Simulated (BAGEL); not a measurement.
**C2H2FNO (SMILES N#COCF) at HF/6-31G(d) (density fitting with qzvpp-jkfit, spherical functions)**

What is the vertical ionisation energy of C2H2FNO at HF/6-31G* (density fitting with qzvpp-jkfit, spherical functions)? 

The calculation is run with BAGEL 1.2.2.

1 further run of the same task is left out (set aside as unsound or not needed).

**1. Starting point**

The species is C2H2FNO (7 atoms), meant as a singlet with charge 0. SMILES: `N#COCF`. Geometry: relaxed at PBE0-D4/def2-TZVP. This is a higher conformer, about 8 kJ/mol above the lowest found by a separate search.

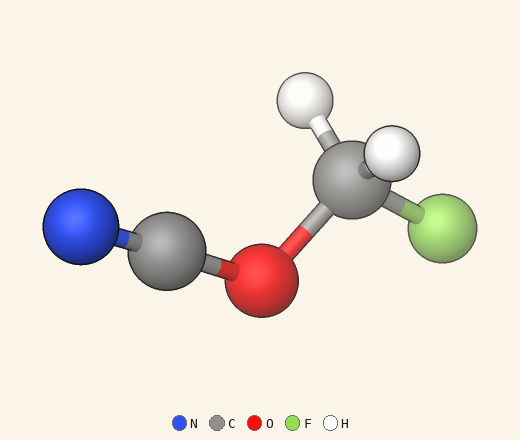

Viewed from a chosen angle; nitrogen blue, carbon grey, oxygen red, fluorine green, hydrogen white.

**2. A single-point energy at HF/6-31G(d) (density fitting with qzvpp-jkfit, spherical functions)**

File job.json:

```json
{ "bagel": [

{
  "title": "molecule",
  "basis": "6-31gs.json",
  "df_basis": "qzvpp-jkfit",
  "angstrom": true,
  "geometry": [
    { "atom": "N", "xyz": [       1.845800,      -0.989600,       1.394100 ] },
    { "atom": "C", "xyz": [       1.086400,      -0.857300,       0.535600 ] },
    { "atom": "O", "xyz": [       0.249300,      -0.730400,      -0.430000 ] },
    { "atom": "C", "xyz": [      -0.589600,       0.431400,      -0.337100 ] },
    { "atom": "F", "xyz": [      -1.373100,       0.390700,      -1.418800 ] },
    { "atom": "H", "xyz": [      -1.195200,       0.361300,       0.569800 ] },
    { "atom": "H", "xyz": [       0.037700,       1.326000,      -0.359300 ] }
  ]
},

{ "title": "hf" },

{ "title": "print", "file": "orbitals.molden", "orbitals": true }

]}
```

The basis set 6-31G* is read from a file made from the Basis Set Exchange's data (not shown).

The run is started by

```sh
$ BAGEL_NUM_THREADS=1 BAGEL job.json > job.out
```

Output:

```text
* using 1 threads per process

  ===============================================================
  ===============================================================

  *** Geometry ***

  { "atom" : "N", "xyz" : [      3.488056,     -1.870073,      2.634467 ] },
  { "atom" : "C", "xyz" : [      2.052998,     -1.620062,      1.012137 ] },
  { "atom" : "O", "xyz" : [      0.471109,     -1.380256,     -0.812582 ] },
  { "atom" : "C", "xyz" : [     -1.114183,      0.815228,     -0.637027 ] },
  { "atom" : "F", "xyz" : [     -2.594783,      0.738316,     -2.681143 ] },
  { "atom" : "H", "xyz" : [     -2.258601,      0.682758,      1.076766 ] },
  { "atom" : "H", "xyz" : [      0.071243,      2.505777,     -0.678979 ] },

  Number of auxiliary basis functions:      417

  Since a DF basis is specified, we compute 2- and 3-index integrals:
    o Being stored without compression. Storage requirement is 0.018 GB

  Number of basis functions:       74
  Number of electrons      :       38

    * METHOD: MOLECULE                             0.17

  *** RHF ***

  === Nuclear Repulsion ===
   158.0479698843

      * DIIS with orbital gradients will be used.

  === RHF iteration (6-31gs.json) ===
      0       -305.32744340          0.02593097           0.04
      1       -305.45475558          0.02093604           0.04
      2       -305.59316193          0.00280590           0.04
      3       -305.59633509          0.00157739           0.04
      4       -305.59737291          0.00026761           0.04
      5       -305.59743337          0.00011013           0.04
      6       -305.59744170          0.00003625           0.04
      7       -305.59744293          0.00001577           0.04
      8       -305.59744324          0.00000945           0.04
      9       -305.59744332          0.00000558           0.04
     10       -305.59744337          0.00000232           0.04
     11       -305.59744337          0.00000053           0.04
     12       -305.59744337          0.00000020           0.04
     13       -305.59744337          0.00000007           0.04
     14       -305.59744337          0.00000003           0.04
     15       -305.59744337          0.00000002           0.04
     16       -305.59744337          0.00000001           0.04
    * SCF iteration converged.

    * Permanent dipole moment:
           (    0.882754,    -0.879337,     0.247020) a.u.

    * METHOD: HF                                   0.77

    * METHOD: PRINT                                0.01

  ===============================================================
```

It took 1.1 s on 1 thread of Arm Neoverse V1, shared host; peak memory 0.091 GiB.

**3. The doublet cation**

File input.json:

```json
{ "bagel": [

{
  "title": "molecule",
  "basis": "6-31gs.json",
  "df_basis": "qzvpp-jkfit",
  "angstrom": true,
  "geometry": [
    { "atom": "N", "xyz": [       1.845800,      -0.989600,       1.394100 ] },
    { "atom": "C", "xyz": [       1.086400,      -0.857300,       0.535600 ] },
    { "atom": "O", "xyz": [       0.249300,      -0.730400,      -0.430000 ] },
    { "atom": "C", "xyz": [      -0.589600,       0.431400,      -0.337100 ] },
    { "atom": "F", "xyz": [      -1.373100,       0.390700,      -1.418800 ] },
    { "atom": "H", "xyz": [      -1.195200,       0.361300,       0.569800 ] },
    { "atom": "H", "xyz": [       0.037700,       1.326000,      -0.359300 ] }
  ]
},

{ "title": "uhf", "charge": 1, "nopen": 1 },

{ "title": "print", "file": "orbitals.molden", "orbitals": true }

]}
```

The basis set 6-31G* is read from a file made from the Basis Set Exchange's data (not shown).

The run is started by

```sh
$ BAGEL_NUM_THREADS=1 BAGEL input.json > input.out
```

Output:

```text
* using 1 threads per process

  ===============================================================
  ===============================================================

  *** Geometry ***

  { "atom" : "N", "xyz" : [      3.488056,     -1.870073,      2.634467 ] },
  { "atom" : "C", "xyz" : [      2.052998,     -1.620062,      1.012137 ] },
  { "atom" : "O", "xyz" : [      0.471109,     -1.380256,     -0.812582 ] },
  { "atom" : "C", "xyz" : [     -1.114183,      0.815228,     -0.637027 ] },
  { "atom" : "F", "xyz" : [     -2.594783,      0.738316,     -2.681143 ] },
  { "atom" : "H", "xyz" : [     -2.258601,      0.682758,      1.076766 ] },
  { "atom" : "H", "xyz" : [      0.071243,      2.505777,     -0.678979 ] },

  Number of auxiliary basis functions:      417

  Since a DF basis is specified, we compute 2- and 3-index integrals:
    o Being stored without compression. Storage requirement is 0.018 GB

  Number of basis functions:       74
  Number of electrons      :       38

    * METHOD: MOLECULE                             0.17

  *** Open-shell HF ***

  === Nuclear Repulsion ===
   158.0479698843

      * DIIS with orbital gradients will be used.

  === UHF iteration (6-31gs.json) ===
      0       -304.76490923          0.05856822           0.08
      1       -304.91016521          0.05357056           0.08
      2       -304.97115740          0.04631383           0.08
      3       -305.17599915          0.00665832           0.08
      4       -305.18969726          0.00368826           0.08
      5       -305.19883060          0.00175935           0.07
      6       -305.20203654          0.00071706           0.07
      7       -305.20262596          0.00063948           0.08
      8       -305.20293875          0.00040072           0.08
      9       -305.20333371          0.00023883           0.08
     10       -305.20354296          0.00015512           0.08
     11       -305.20362633          0.00009359           0.08
     12       -305.20366773          0.00007560           0.07
     13       -305.20368830          0.00003872           0.08
     14       -305.20369166          0.00002512           0.08
     15       -305.20369204          0.00000845           0.08
     16       -305.20369211          0.00000422           0.08
     17       -305.20369216          0.00000214           0.08
     18       -305.20369222          0.00000119           0.07
     19       -305.20369223          0.00000086           0.07
     20       -305.20369226          0.00000087           0.08
     21       -305.20369227          0.00000082           0.08
     22       -305.20369231          0.00000070           0.08
     23       -305.20369234          0.00000046           0.08
     24       -305.20369235          0.00000023           0.07
     25       -305.20369235          0.00000012           0.07
     26       -305.20369235          0.00000006           0.08
     27       -305.20369235          0.00000005           0.08
     28       -305.20369235          0.00000002           0.08
     29       -305.20369235          0.00000002           0.08
     30       -305.20369235          0.00000001           0.08
     31       -305.20369235          0.00000001           0.08
    * SCF iteration converged.

    * S^2 (UHF) is 0.8229

    * Permanent dipole moment:
           (   -0.661819,    -0.156075,    -1.039294) a.u.

    * METHOD: UHF                                  2.58

    * METHOD: PRINT                                0.01

  ===============================================================
```

Wall time 2.9 s (1 thread of Arm Neoverse V1, shared host); peak memory 0.091 GiB.

**4. Summary of results**

Level: HF/6-31G* (density fitting with qzvpp-jkfit, spherical functions).

| quantity | value |
| --- | --- |
| singlet C2H2FNO: total energy | -305.59744 Eh |
| singlet C2H2FNO: dipole moment | 3.23 D |
| singlet C2H2FNO: HOMO energy | -12.31 eV |
| singlet C2H2FNO: LUMO energy | 5.59 eV |
| singlet C2H2FNO: HOMO–LUMO gap | 17.89 eV |
| doublet cation: total energy | -305.20369 Eh |
| doublet cation: ⟨S²⟩ | 0.823 |
| vertical ionisation energy (to the doublet cation) | 10.715 eV |

In words: The vertical ionisation energy comes to 10.71 eV (247 kcal/mol). The negative HOMO energy of the first species, 12.31 eV, lies 1.59 eV above that difference.
